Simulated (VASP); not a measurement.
# Ta3Au2AsO13: geometry relaxation (part 1 of 5)

System: Ta3Au2AsO13 (R3m, 19 atoms in the cell).
Method: Kohn-Sham DFT of a periodic cell, BLYP, VASP PAW PBE potentials, recommended (VASP 6.6.1).

The structure was built on a prototype by a generator; it need not be a known phase. The run did not end well. It belongs to a series of runs on one base structure; here: xc = BLYP.

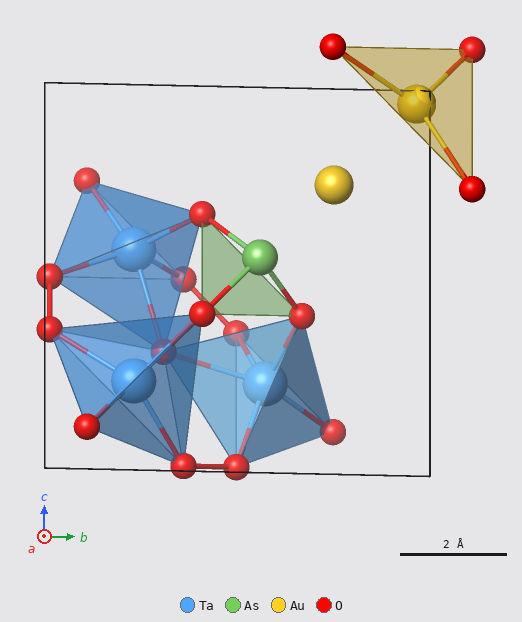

The structure as given in the input (polyhedral view of the cell of the calculation, along the a axis; polyhedra are completed across the faces of the cell). An atom can appear more than once, as a periodic image.

**Outcome**

```tsv
quantity	value
outcome	stopped at the time limit
space group (tolerance 0.01 Å)	R3m (160)
hardware	4 threads of Intel Xeon @ 2.50GHz (Skylake/Cascade Lake), 192 GiB of memory available, shared host
wall time	1.5 h
```

**What went wrong**

The run was cut off by its time limit, so the output is incomplete.

**INCAR**
```
SYSTEM = Ta3AsAu2O13
  PREC = Accurate
  ENCUT = 600
  EDIFF = 1E-6
  ISMEAR = -1
  SIGMA = 0.05
  LREAL = .False.
  LASPH = .True.
  NELM = 100
  ALGO = Normal
  ISIF = 3
  LWAVE = .False.
  LCHARG = .False.
  GGA = B5
  ALDAX = 1.0
  AGGAX = 1.0
  AGGAC = 1.0
  ALDAC = 0.0
  IBRION = 2
  NSW = 60
  EDIFFG = -0.02
  KPAR = 4
```

**KPOINTS**
```
Automatic mesh
0
Gamma
  4 4 4
  0 0 0
```

**POSCAR**
```
Ta3AsAu2O13
1.0
    5.2423700000      3.0266800000      4.1427300000
   -5.2423700000      3.0266800000      4.1427300000
    0.0000000000     -6.0533700000      4.1427300000
Ta As Au O
3 1 2 13
Direct
    0.2310800000      0.5722900000      0.2310800000
    0.2310800000      0.2310800000      0.5722900000
    0.5722900000      0.2310800000      0.2310800000
    0.5587800000      0.5587800000      0.5587800000
    0.9655900000      0.9655900000      0.9655900000
    0.7510500000      0.7510500000      0.7510500000
    0.4088400000      0.6676200000      0.4088400000
    0.4088400000      0.4088400000      0.6676200000
    0.6676200000      0.4088400000      0.4088400000
    0.4972600000      0.0131300000      0.3602400000
    0.3602400000      0.4972600000      0.0131300000
    0.0131300000      0.3602400000      0.4972600000
    0.3602400000      0.0131300000      0.4972600000
    0.0131300000      0.4972600000      0.3602400000
    0.4972600000      0.3602400000      0.0131300000
    0.1096300000      0.7480600000      0.1096300000
    0.1096300000      0.1096300000      0.7480600000
    0.7480600000      0.1096300000      0.1096300000
    0.3084000000      0.3084000000      0.3084000000
```

Command:
```bash
cat potpaw_PBE.64/Ta_pv/POTCAR potpaw_PBE.64/As/POTCAR potpaw_PBE.64/Au/POTCAR potpaw_PBE.64/O/POTCAR > POTCAR
mpirun -np 4 vasp_std > vasp.out
```

**OSZICAR**
```
N       E                     dE             d eps       ncg     rms          rms(c)
DAV:   1     0.130451958568E+04    0.13045E+04   -0.77228E+04  2204   0.173E+03
DAV:   2    -0.287278567752E+02   -0.13332E+04   -0.12919E+04  2570   0.406E+02
DAV:   3    -0.155643012478E+03   -0.12692E+03   -0.12559E+03  2648   0.129E+02
DAV:   4    -0.159030956863E+03   -0.33879E+01   -0.33662E+01  2664   0.210E+01
DAV:   5    -0.159136035804E+03   -0.10508E+00   -0.10493E+00  2600   0.335E+00    0.630E+01
DAV:   6    -0.130769381129E+03    0.28367E+02   -0.18231E+02  2670   0.505E+01    0.264E+01
DAV:   7    -0.129478957662E+03    0.12904E+01   -0.22172E+01  2576   0.195E+01    0.177E+01
DAV:   8    -0.128970912078E+03    0.50805E+00   -0.31303E+00  2864   0.905E+00    0.259E+00
DAV:   9    -0.128953017203E+03    0.17895E-01   -0.40705E-01  2624   0.293E+00    0.108E+00
DAV:  10    -0.128954632736E+03   -0.16155E-02   -0.11376E-01  2640   0.140E+00    0.597E-01
DAV:  11    -0.128952837676E+03    0.17951E-02   -0.16257E-02  2728   0.648E-01    0.315E-01
DAV:  12    -0.128953837824E+03   -0.10001E-02   -0.70819E-03  2688   0.353E-01    0.145E-01
DAV:  13    -0.128953558966E+03    0.27886E-03   -0.13835E-03  2848   0.185E-01    0.568E-02
DAV:  14    -0.128953624051E+03   -0.65085E-04   -0.67823E-04  2512   0.100E-01    0.416E-02
DAV:  15    -0.128953630420E+03   -0.63686E-05   -0.74029E-05  2568   0.427E-02    0.190E-02
DAV:  16    -0.128953636890E+03   -0.64704E-05   -0.62676E-05  2712   0.318E-02    0.738E-03
DAV:  17    -0.128953637268E+03   -0.37740E-06   -0.52369E-06  2480   0.111E-02
   1 F= -.12895364E+03 E0= -.12895363E+03  d E =-.128954E+03
       N       E                     dE             d eps       ncg     rms          rms(c)
DAV:   1    -0.132536711577E+03   -0.35831E+01   -0.15154E+02  2388   0.598E+01    0.185E+01
DAV:   2    -0.129186137568E+03    0.33506E+01   -0.12320E+01  2326   0.152E+01    0.813E+00
DAV:   3    -0.128796515429E+03    0.38962E+00   -0.10926E+00  2736   0.547E+00    0.367E+00
DAV:   4    -0.128731675830E+03    0.64840E-01   -0.39769E-01  2600   0.271E+00    0.188E+00
DAV:   5    -0.128723717539E+03    0.79583E-02   -0.64043E-02  2776   0.115E+00    0.606E-01
DAV:   6    -0.128724846445E+03   -0.11289E-02   -0.22467E-02  2824   0.626E-01    0.295E-01
DAV:   7    -0.128724348490E+03    0.49796E-03   -0.37840E-03  2816   0.287E-01    0.148E-01
DAV:   8    -0.128724452935E+03   -0.10445E-03   -0.92151E-04  2560   0.123E-01    0.579E-02
DAV:   9    -0.128724439707E+03    0.13228E-04   -0.12460E-04  2784   0.557E-02    0.253E-02
DAV:  10    -0.128724442445E+03   -0.27381E-05   -0.47224E-05  2456   0.261E-02    0.139E-02
DAV:  11    -0.128724439932E+03    0.25137E-05   -0.64183E-06  2416   0.125E-02    0.641E-03
DAV:  12    -0.128724439650E+03    0.28185E-06   -0.59967E-06  2320   0.883E-03
   2 F= -.12872444E+03 E0= -.12872442E+03  d E =0.229198E+00
       N       E                     dE             d eps       ncg     rms          rms(c)
DAV:   1    -0.130646357756E+03   -0.19219E+01   -0.58919E+01  2318   0.370E+01    0.110E+01
DAV:   2    -0.129277424617E+03    0.13689E+01   -0.55917E+00  2278   0.996E+00    0.483E+00
DAV:   3    -0.129125355437E+03    0.15207E+00   -0.39999E-01  2712   0.367E+00    0.179E+00
DAV:   4    -0.129104207589E+03    0.21148E-01   -0.12867E-01  2416   0.158E+00    0.731E-01
DAV:   5    -0.129104060834E+03    0.14675E-03   -0.14578E-02  2696   0.516E-01    0.332E-01
DAV:   6    -0.129104188308E+03   -0.12747E-03   -0.34578E-03  2968   0.280E-01    0.179E-01
DAV:   7    -0.129104226395E+03   -0.38087E-04   -0.70494E-04  2592   0.129E-01    0.560E-02
DAV:   8    -0.129104228510E+03   -0.21148E-05   -0.24960E-04  2608   0.632E-02    0.385E-02
DAV:   9    -0.129104234010E+03   -0.55005E-05   -0.33176E-05  2488   0.268E-02    0.127E-02
DAV:  10    -0.129104233905E+03    0.10483E-06   -0.10230E-05  2560   0.142E-02    0.477E-03
DAV:  11    -0.129104234170E+03   -0.26468E-06   -0.11644E-06  1496   0.492E-03
   3 F= -.12910423E+03 E0= -.12910422E+03  d E =-.150597E+00
       N       E                     dE             d eps       ncg     rms          rms(c)
DAV:   1    -0.129104504395E+03   -0.27049E-03   -0.86591E-03  2384   0.451E-01    0.137E-01
DAV:   2    -0.129104301027E+03    0.20337E-03   -0.77492E-04  2368   0.119E-01    0.615E-02
DAV:   3    -0.129104279265E+03    0.21763E-04   -0.59849E-05  2776   0.434E-02    0.241E-02
DAV:   4    -0.129104276730E+03    0.25347E-05   -0.18652E-05  2456   0.191E-02    0.103E-02
DAV:   5    -0.129104277383E+03   -0.65278E-06   -0.20493E-06  1784   0.673E-03
   4 F= -.12910428E+03 E0= -.12910427E+03  d E =-.150640E+00
       N       E                     dE             d eps       ncg     rms          rms(c)
DAV:   1    -0.129148869194E+03   -0.44592E-01   -0.11146E+01  2132   0.144E+01    0.217E+00
DAV:   2    -0.129107856197E+03    0.41013E-01   -0.67313E-01  2552   0.334E+00    0.104E+00
DAV:   3    -0.129095446788E+03    0.12409E-01   -0.30455E-02  2688   0.908E-01    0.577E-01
DAV:   4    -0.129093408064E+03    0.20387E-02   -0.12099E-02  2592   0.466E-01    0.361E-01
DAV:   5    -0.129093173255E+03    0.23481E-03   -0.12470E-03  2656   0.189E-01    0.147E-01
DAV:   6    -0.129093200129E+03   -0.26874E-04   -0.82977E-04  2792   0.117E-01    0.484E-02
DAV:   7    -0.129093169402E+03    0.30727E-04   -0.14970E-04  2792   0.504E-02    0.258E-02
DAV:   8    -0.129093173481E+03   -0.40787E-05   -0.90269E-05  2488   0.354E-02    0.153E-02
DAV:   9    -0.129093171041E+03    0.24396E-05   -0.12106E-05  2760   0.163E-02    0.667E-03
DAV:  10    -0.129093171484E+03   -0.44298E-06   -0.56382E-06  2272   0.931E-03
   5 F= -.12909317E+03 E0= -.12909316E+03  d E =0.111059E-01
       N       E                     dE             d eps       ncg     rms          rms(c)
DAV:   1    -0.129134253925E+03   -0.41083E-01   -0.38091E+00  2132   0.836E+00    0.127E+00
DAV:   2    -0.129120336437E+03    0.13917E-01   -0.23473E-01  2508   0.196E+00    0.600E-01
DAV:   3    -0.129115985219E+03    0.43512E-02   -0.10348E-02  2744   0.531E-01    0.337E-01
DAV:   4    -0.129115306375E+03    0.67884E-03   -0.41600E-03  2504   0.269E-01    0.208E-01
DAV:   5    -0.129115235308E+03    0.71067E-04   -0.43028E-04  2640   0.109E-01    0.847E-02
DAV:   6    -0.129115250667E+03   -0.15359E-04   -0.26902E-04  2880   0.676E-02    0.277E-02
DAV:   7    -0.129115241150E+03    0.95166E-05   -0.45495E-05  2944   0.282E-02    0.146E-02
DAV:   8    -0.129115242576E+03   -0.14254E-05   -0.24344E-05  2408   0.184E-02    0.730E-03
DAV:   9    -0.129115241920E+03    0.65566E-06   -0.29838E-06  2072   0.877E-03
   6 F= -.12911524E+03 E0= -.12911523E+03  d E =-.109645E-01
       N       E                     dE             d eps       ncg     rms          rms(c)
DAV:   1    -0.129140839486E+03   -0.25597E-01   -0.23907E+00  2132   0.644E+00    0.102E+00
DAV:   2    -0.129126608492E+03    0.14231E-01   -0.10784E-01  2200   0.135E+00    0.427E-01
DAV:   3    -0.129124037672E+03    0.25708E-02   -0.56717E-03  2566   0.401E-01    0.209E-01
DAV:   4    -0.129123602613E+03    0.43506E-03   -0.20301E-03  2464   0.196E-01    0.135E-01
DAV:   5    -0.129123555775E+03    0.46839E-04   -0.30796E-04  2680   0.768E-02    0.587E-02
DAV:   6    -0.129123545904E+03    0.98701E-05   -0.66342E-05  2720   0.366E-02    0.191E-02
DAV:   7    -0.129123544415E+03    0.14895E-05   -0.12682E-05  2528   0.160E-02    0.728E-03
DAV:   8    -0.129123544377E+03    0.38273E-07   -0.19635E-06  1736   0.626E-03
   7 F= -.12912354E+03 E0= -.12912353E+03  d E =-.830246E-02
       N       E                     dE             d eps       ncg     rms          rms(c)
DAV:   1    -0.129131450051E+03   -0.79056E-02   -0.89618E-01  2136   0.394E+00    0.623E-01
DAV:   2    -0.129126133264E+03    0.53168E-02   -0.40633E-02  2200   0.827E-01    0.259E-01
DAV:   3    -0.129125171341E+03    0.96192E-03   -0.21172E-03  2554   0.247E-01    0.127E-01
DAV:   4    -0.129125008623E+03    0.16272E-03   -0.76750E-04  2496   0.120E-01    0.821E-02
DAV:   5    -0.129124989702E+03    0.18921E-04   -0.11559E-04  2688   0.470E-02    0.360E-02
DAV:   6    -0.129124985165E+03    0.45371E-05   -0.25097E-05  2712   0.226E-02    0.118E-02
DAV:   7    -0.129124984323E+03    0.84140E-06   -0.48583E-06  2400   0.100E-02
   8 F= -.12912498E+03 E0= -.12912497E+03  d E =-.974240E-02
       N       E                     dE             d eps       ncg     rms          rms(c)
DAV:   1    -0.129138434228E+03   -0.13449E-01   -0.24774E+00  2132   0.668E+00    0.791E-01
DAV:   2    -0.129131091442E+03    0.73428E-02   -0.79239E-02  2248   0.120E+00    0.381E-01
DAV:   3    -0.129128563775E+03    0.25277E-02   -0.67384E-03  2560   0.428E-01    0.220E-01
DAV:   4    -0.129128193235E+03    0.37054E-03   -0.15527E-03  2552   0.192E-01    0.135E-01
DAV:   5    -0.129128136280E+03    0.56955E-04   -0.33647E-04  2592   0.810E-02    0.485E-02
DAV:   6    -0.129128126181E+03    0.10099E-04   -0.68743E-05  2760   0.400E-02    0.181E-02
DAV:   7    -0.129128126023E+03    0.15755E-06   -0.14455E-05  2328   0.149E-02    0.900E-03
DAV:   8    -0.129128125923E+03    0.10079E-06   -0.34946E-06  2128   0.823E-03
   9 F= -.12912813E+03 E0= -.12912810E+03  d E =-.314160E-02
       N       E                     dE             d eps       ncg     rms          rms(c)
DAV:   1    -0.129128391007E+03   -0.26498E-03   -0.45571E-02  2152   0.904E-01    0.108E-01
DAV:   2    -0.129128253121E+03    0.13789E-03   -0.14811E-03  2268   0.162E-01    0.515E-02
DAV:   3    -0.129128206212E+03    0.46909E-04   -0.11976E-04  2560   0.575E-02    0.302E-02
DAV:   4    -0.129128199680E+03    0.65320E-05   -0.29183E-05  2552   0.261E-02    0.183E-02
DAV:   5    -0.129128199450E+03    0.23029E-06   -0.61533E-06  2368   0.110E-02
  10 F= -.12912820E+03 E0= -.12912817E+03  d E =-.321513E-02
       N       E                     dE             d eps       ncg     rms          rms(c)
DAV:   1    -0.129129722811E+03   -0.15231E-02   -0.27307E-01  2132   0.218E+00    0.364E-01
DAV:   2    -0.129128847421E+03    0.87539E-03   -0.10595E-02  2598   0.430E-01    0.168E-01
DAV:   3    -0.129128665467E+03    0.18195E-03   -0.53400E-04  2584   0.128E-01    0.704E-02
DAV:   4    -0.129128620610E+03    0.44857E-04   -0.19928E-04  2512   0.684E-02    0.237E-02
DAV:   5    -0.129128617841E+03    0.27695E-05   -0.29567E-05  2470   0.235E-02    0.116E-02
DAV:   6    -0.129128616829E+03    0.10115E-05   -0.46005E-06  2400   0.100E-02    0.636E-03
DAV:   7    -0.129128616118E+03    0.71136E-06   -0.12013E-06  1456   0.529E-03
  11 F= -.12912862E+03 E0= -.12912859E+03  d E =-.416668E-03
       N       E                     dE             d eps       ncg     rms          rms(c)
DAV:   1    -0.129128661006E+03   -0.44177E-04   -0.69164E-03  2164   0.347E-01    0.577E-02
DAV:   2    -0.129128637322E+03    0.23684E-04   -0.26937E-04  2598   0.684E-02    0.268E-02
DAV:   3    -0.129128632695E+03    0.46272E-05   -0.13349E-05  2576   0.202E-02    0.113E-02
DAV:   4    -0.129128631759E+03    0.93582E-06   -0.49087E-06  2286   0.108E-02
  12 F= -.12912863E+03 E0= -.12912861E+03  d E =-.432309E-03
       N       E                     dE             d eps       ncg     rms          rms(c)
DAV:   1    -0.129129060445E+03   -0.42775E-03   -0.14442E-01  2136   0.152E+00    0.137E-01
DAV:   2    -0.129129073246E+03   -0.12800E-04   -0.44970E-03  2280   0.270E-01    0.568E-02
DAV:   3    -0.129129026835E+03    0.46410E-04   -0.17522E-04  2696   0.643E-02    0.304E-02
DAV:   4    -0.129129014788E+03    0.12047E-04   -0.49031E-05  2536   0.334E-02    0.179E-02
DAV:   5    -0.129129013226E+03    0.15626E-05   -0.77743E-06  2488   0.125E-02    0.891E-03
DAV:   6    -0.129129012882E+03    0.34379E-06   -0.32378E-06  1936   0.842E-03
  13 F= -.12912901E+03 E0= -.12912899E+03  d E =-.381122E-03
       N       E                     dE             d eps       ncg     rms          rms(c)
DAV:   1    -0.129129086371E+03   -0.73145E-04   -0.26249E-02  2152   0.648E-01    0.582E-02
DAV:   2    -0.129129090338E+03   -0.39667E-05   -0.81477E-04  2308   0.115E-01    0.243E-02
DAV:   3    -0.129129082011E+03    0.83263E-05   -0.31806E-05  2734   0.277E-02    0.131E-02
DAV:   4    -0.129129079837E+03    0.21743E-05   -0.86568E-06  2408   0.141E-02    0.776E-03
DAV:   5    -0.129129079393E+03    0.44460E-06   -0.13778E-06  1438   0.560E-03
  14 F= -.12912908E+03 E0= -.12912905E+03  d E =-.447633E-03
       N       E                     dE             d eps       ncg     rms          rms(c)
DAV:   1    -0.129129073182E+03    0.66548E-05   -0.10493E-01  2132   0.130E+00    0.117E-01
DAV:   2    -0.129129082908E+03   -0.97256E-05   -0.32644E-03  2274   0.230E-01    0.486E-02
DAV:   3    -0.129129049380E+03    0.33528E-04   -0.12725E-04  2736   0.547E-02    0.262E-02
DAV:   4    -0.129129040604E+03    0.87759E-05   -0.35572E-05  2528   0.286E-02    0.155E-02
DAV:   5    -0.129129039392E+03    0.12117E-05   -0.56607E-06  2496   0.106E-02    0.774E-03
DAV:   6    -0.129129039073E+03    0.31960E-06   -0.22737E-06  1728   0.721E-03
  15 F= -.12912904E+03 E0= -.12912901E+03  d E =-.407313E-03
       N       E                     dE             d eps       ncg     rms          rms(c)
DAV:   1    -0.129129117902E+03   -0.78510E-04   -0.58042E-02  2136   0.964E-01    0.872E-02
DAV:   2    -0.129129115015E+03    0.28868E-05   -0.18195E-03  2274   0.172E-01    0.363E-02
DAV:   3    -0.129129095556E+03    0.19459E-04   -0.71036E-05  2704   0.408E-02    0.195E-02
DAV:   4    -0.129129090584E+03    0.49725E-05   -0.20321E-05  2536   0.216E-02    0.114E-02
DAV:   5    -0.129129090503E+03    0.80905E-07   -0.30844E-06  2456   0.803E-03
  16 F= -.12912909E+03 E0= -.12912906E+03  d E =-.458744E-03
       N       E                     dE             d eps       ncg     rms          rms(c)
DAV:   1    -0.129129122386E+03   -0.31802E-04   -0.94477E-02  2136   0.119E+00    0.763E-02
DAV:   2    -0.129129326570E+03   -0.20418E-03   -0.26056E-03  2448   0.208E-01    0.431E-02
DAV:   3    -0.129129317684E+03    0.88862E-05   -0.69969E-05  2840   0.340E-02    0.257E-02
DAV:   4    -0.129129315227E+03    0.24573E-05   -0.21289E-05  2514   0.214E-02    0.941E-03
DAV:   5    -0.129129314866E+03    0.36080E-06   -0.41976E-06  2376   0.984E-03
  17 F= -.12912931E+03 E0= -.12912929E+03  d E =-.224363E-03
       N       E                     dE             d eps       ncg     rms          rms(c)
DAV:   1    -0.129129316955E+03   -0.17287E-05   -0.59098E-03  2156   0.297E-01    0.197E-02
DAV:   2    -0.129129330469E+03   -0.13513E-04   -0.16548E-04  2470   0.522E-02    0.109E-02
DAV:   3    -0.129129329972E+03    0.49606E-06   -0.39624E-06  2448   0.823E-03
  18 F= -.12912933E+03 E0= -.12912930E+03  d E =-.239469E-03
       N       E                     dE             d eps       ncg     rms          rms(c)
DAV:   1    -0.129129466955E+03   -0.13649E-03   -0.55294E-02  2140   0.810E-01    0.499E-02
DAV:   2    -0.129129524677E+03   -0.57721E-04   -0.99346E-04  2408   0.119E-01    0.262E-02
DAV:   3    -0.129129517666E+03    0.70107E-05   -0.35834E-05  2712   0.234E-02    0.142E-02
DAV:   4    -0.129129515323E+03    0.23426E-05   -0.92610E-06  2488   0.140E-02    0.665E-03
DAV:   5    -0.129129515138E+03    0.18548E-06   -0.14899E-06  1512   0.594E-03
  19 F= -.12912952E+03 E0= -.12912949E+03  d E =-.185165E-03
       N       E                     dE             d eps       ncg     rms          rms(c)
DAV:   1    -0.129129589828E+03   -0.74505E-04   -0.66250E-02  2140   0.887E-01    0.554E-02
```

**Parts of OUTCAR**
```
SYSTEM = Ta3AsAu2O13
   PREC = Accurate
   ENCUT = 600
   EDIFF = 1E-6
   ISMEAR = -1
   LREAL = .False.
   LASPH = .True.
   NELM = 100
   ISIF = 3
   GGA = B5
   IBRION = 2
   NSW = 60
   EDIFFG = -0.02

 ion  position               nearest neighbor table
   1  0.231  0.572  0.231-  16 1.82   7 1.93  14 1.95  11 1.95  19 2.11   2 3.58   3 3.58
   2  0.231  0.231  0.572-  17 1.82   8 1.93  13 1.95  12 1.95  19 2.11   3 3.58   1 3.58
   3  0.572  0.231  0.231-  18 1.82   9 1.93  10 1.95  15 1.95  19 2.11   2 3.58   1 3.58
   4  0.559  0.559  0.559-   8 1.76   7 1.76   9 1.76   6 2.39
   5  0.966  0.966  0.966-  17 2.21  16 2.21  18 2.21   6 2.67
   6  0.751  0.751  0.751-   4 2.39   5 2.67
   7  0.409  0.668  0.409-   4 1.76   1 1.93
   8  0.409  0.409  0.668-   4 1.76   2 1.93
   9  0.668  0.409  0.409-   4 1.76   3 1.93
  10  0.497  0.013  0.360-  13 1.44   3 1.95
  11  0.360  0.497  0.013-  15 1.44   1 1.95
  12  0.013  0.360  0.497-  14 1.44   2 1.95
  13  0.360  0.013  0.497-  10 1.44   2 1.95
  14  0.013  0.497  0.360-  12 1.44   1 1.95
  15  0.497  0.360  0.013-  11 1.44   3 1.95
  16  0.110  0.748  0.110-   1 1.82   5 2.21
  17  0.110  0.110  0.748-   2 1.82   5 2.21
  18  0.748  0.110  0.110-   3 1.82   5 2.21
  19  0.308  0.308  0.308-   1 2.11   3 2.11   2 2.11

  LATTYP: Found a trigonal (rhomboedric) cell.
 ALAT       =     7.3352232556
 COS(alpha) =    -0.0215480319

  Lattice vectors:

 A1 = (   5.2423700000,   3.0266800000,   4.1427300000)
 A2 = (  -5.2423700000,   3.0266800000,   4.1427300000)
 A3 = (   0.0000000000,  -6.0533700000,   4.1427300000)

Analysis of symmetry for initial positions (statically):
=====================================================================
 Subroutine PRICEL returns:
 Original cell was already a primitive cell.

 Routine SETGRP: Setting up the symmetry group for a
 trigonal (rhombohedral) supercell.

 Subroutine GETGRP returns: Found  6 space group operations
 (whereof  6 operations were pure point group operations)
 out of a pool of 12 trial point group operations.

The static configuration has the point symmetry C_3v.

Analysis of symmetry for dynamics (positions and initial velocities):
=====================================================================
 Subroutine PRICEL returns:
 Original cell was already a primitive cell.

 Routine SETGRP: Setting up the symmetry group for a
 trigonal (rhombohedral) supercell.

 Subroutine GETGRP returns: Found  6 space group operations
 (whereof  6 operations were pure point group operations)
 out of a pool of 12 trial point group operations.

The dynamic configuration has the point symmetry C_3v.

 Subroutine INISYM returns: Found  6 space group operations
 (whereof  6 operations are pure point group operations),
 and found     1 'primitive' translations

----------------------------------------------------------------------------------------

                                     Primitive cell

  volume of cell :     394.3960

  direct lattice vectors                    reciprocal lattice vectors
     5.242370000  3.026680000  4.142730000     0.095376709  0.055065776  0.080462284
    -5.242370000  3.026680000  4.142730000    -0.095376709  0.055065776  0.080462284
     0.000000000 -6.053370000  4.142730000     0.000000000 -0.110131552  0.080462151
```
